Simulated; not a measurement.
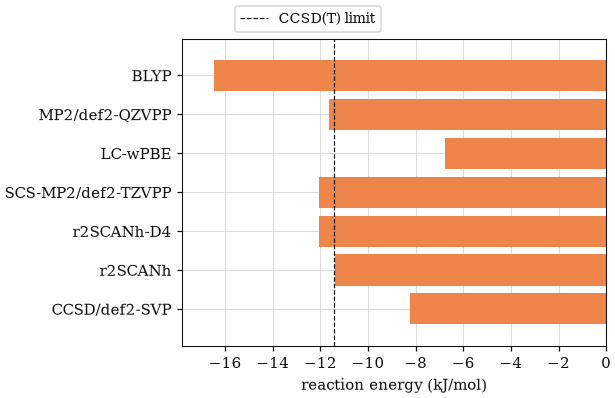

Electronic reaction energy of SiAsNH₆ (N[AsH][SiH3]) + CH₄O (CO) → CH₇AsOSi (CO[AsH][SiH3]) + NH₃ (N) (SMILES in brackets) at several levels (functionals in def2-TZVPP unless a basis is named), isolated molecules at PBE0-D4 triple-zeta geometries, minima by their frequencies, no zero-point or thermal terms. The line is frozen-core CCSD(T) at the basis limit (MP2 extrapolated from triple and quadruple zeta, plus CCSD(T) less MP2 in a smaller set). No dispersion term is added to BLYP, LC-wPBE and r2SCANh. The distance of MP2/def2-QZVPP, SCS-MP2/def2-TZVPP and CCSD/def2-SVP to the limit includes basis error.

Which level comes closest to the line (CCSD(T) limit), and which misses most?

Answer. Closest r2SCANh (−11.4 kJ/mol), against −11.4 kJ/mol; farthest BLYP (−16.5 kJ/mol).

What do zero-point energy and temperature add?

Answer. Zero-point change −3.7 kJ/mol; at 298.15 K and 1 bar the CCSD(T) limit plus thermal terms gives an enthalpy of reaction of −12.6 and a free energy of −11.0 kJ/mol (harmonic PBE0-D4 modes, ideal gas).

Known limits of this run: no scalar relativity up to krypton; outer-core shells are correlated without core-valence functions, which makes the correlated values less sure; one conformer of each flexible molecule.
